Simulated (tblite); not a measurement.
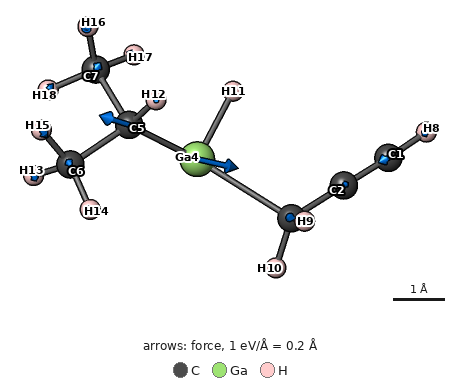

Starting geometry of C₆H₁₁Ga with the computed forces as blue arrows. A ball-and-stick model, seen at a tilt.

Method: GFN2-xTB geometry optimisation, gas phase in tblite 0.8.0. 

### What follows when this structure is relaxed?

It isn't relaxed: the largest force vector, on the Ga atom, is 4.56 eV/Å. The final displacements have little in common with the starting forces (cosine between the two patterns 0.18). The largest moves after the best rigid fit, 1.07 Å, are those of H atoms. Largest moves by element: H 1.07 Å, Ga 0.83 Å, C 0.54 Å. Some distances before and after: C–Ga 1.849 → 2.085 Å, C–Ga 2.196 → 2.078 Å, Ga–H 1.660 → 1.607 Å, C–H 1.133 → 1.091 Å. Among the angles between lasting bonds that change: C–Ga–H 95.9° → 116.0°, Ga–C–C 127.0° → 110.0°, C–Ga–C 139.3° → 126.6°. Among other motions, groups turn about C–C by about 25°. The energy falls by 122.8 kJ/mol in 178 geometry steps.

Time and hardware: the GFN2-xTB geometry optimisation behind this (18 atoms in its input) took 2.1 s (wall time) on one thread of Arm Neoverse N1, with a peak memory of 0.18 GiB. The host was shared with other jobs.
